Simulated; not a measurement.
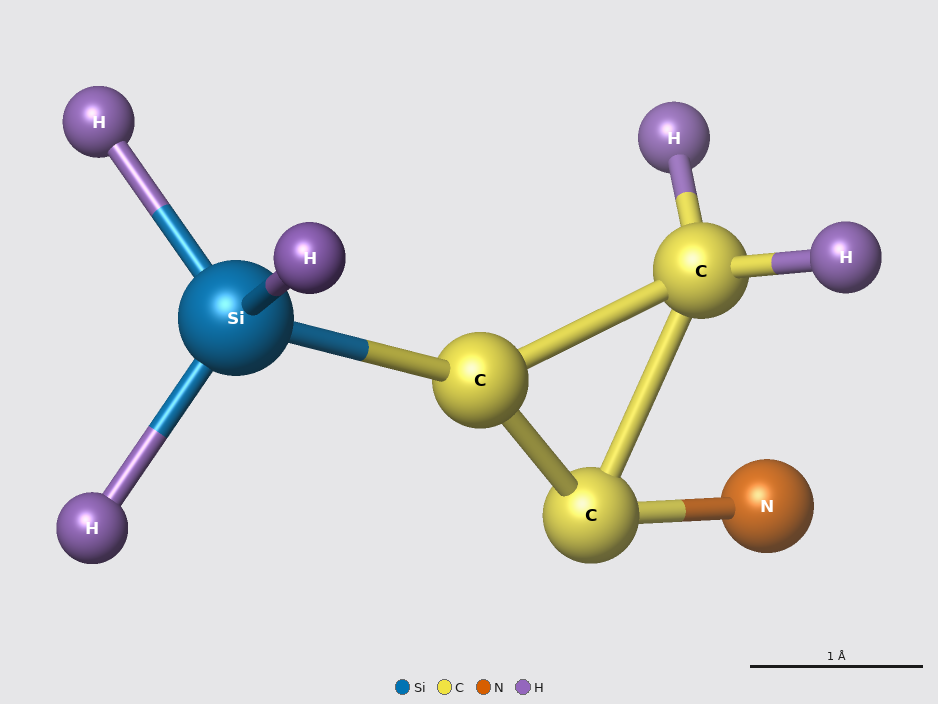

Starting geometry of the run.

The calculation was set up as follows.

```yaml
crystal:
  periodic: [false, false, false]
  atoms:
    - {symbol: Si, position_ang: [-0.758319, -1.481813, -0.439154]}
    - {symbol: C, position_ang: [0.307524, -0.068903, -0.049011]}
    - {symbol: C, position_ang: [1.475034, 0.550754, -0.099657]}
    - {symbol: N, position_ang: [1.933128, 1.652676, 0.222973]}
    - {symbol: C, position_ang: [0.275919, 1.377657, 0.520970]}
    - {symbol: H, position_ang: [-1.422873, -2.009953, 0.781707]}
    - {symbol: H, position_ang: [0.114010, -2.526020, -1.029890]}
    - {symbol: H, position_ang: [-1.829534, -1.117048, -1.405203]}
    - {symbol: H, position_ang: [0.203861, 1.453402, 1.599965]}
    - {symbol: H, position_ang: [-0.215551, 2.118146, -0.099800]}
basis:
  gaussian: {orbitals: "6-31G*"}
hamiltonian: {xc: {name: PBE}}
md: {timestep: 1 fs, n_steps: 50, ensemble: nve, temperature: 300, initial_velocities: maxwell_boltzmann, seed: 363}
```

Command:

```sh
dft run in.yaml --threads 2 --pin off --events-out ev --progress --plain --max-ram 4352MiB
```

Result (its end):

```
mean field -12544.84830400 eV, -461.0146719684 hartree, gradient 9.2e-6 eV, S^2 0.000000; 0 other end points of the search recorded, 0 dependent functions left out
the calculation of the forces begins
reference -12544.84833569 eV, -461.0146731329 hartree; 22, 22 occupied and 67, 67 virtual orbitals, 1091 factors
1091 factors; their error is unknown
mean field -12544.84830400 eV, -461.0146719684 hartree, gradient 3.8e-5 eV, S^2 0.000000; 1 other end points of the search recorded, 0 dependent functions left out
the calculation of the forces begins
reference -12544.84833569 eV, -461.0146731329 hartree; 22, 22 occupied and 67, 67 virtual orbitals, 1091 factors
md step    50: t =    50.00 fs  T =   181.3 K  F+E_penalty+E_count = -12544.84830400 eV  E_kin = 0.187456 eV  conserved = -12544.66084838 eV  (29 SCF iters)
Total energy: -12544.84833569 eV, -461.0146731329 hartree
Atom 0 at    -0.771410    -1.517105    -0.446067 Å, force     0.591899     0.807160    -0.276439 eV/Å
Atom 1 at     0.308815    -0.045867    -0.055103 Å, force    -2.301808    -1.591398    -0.372714 eV/Å
Atom 2 at     1.448105     0.579028    -0.136125 Å, force     1.529012     0.198557    -0.025161 eV/Å
Atom 3 at     1.977077     1.647920     0.253087 Å, force     0.150353     0.883206     0.012744 eV/Å
Atom 4 at     0.283017     1.431804     0.538912 Å, force     0.200040    -0.177361    -1.797554 eV/Å
Atom 5 at    -1.441874    -2.043863     0.733937 Å, force    -0.432124    -0.137650     0.793868 eV/Å
Atom 6 at     0.109813    -2.639682    -0.888150 Å, force     0.111460     0.096163    -0.256532 eV/Å
Atom 7 at    -1.865178    -1.209506    -1.433185 Å, force     0.124913    -0.035612    -0.083370 eV/Å
Atom 8 at     0.245873     1.402573     1.595562 Å, force    -0.266180     0.385608     1.364959 eV/Å
Atom 9 at    -0.223756     2.201825    -0.093882 Å, force     0.292436    -0.428673     0.640199 eV/Å
Dipole moment:    -0.378733    -0.018917     0.051075 e Å
```

Self-consistency was reached.

The run behind this (10 atoms in its input) needed 56 s (wall time) on 2 threads of AMD EPYC 7B13. The host was shared, and the program was a development build.
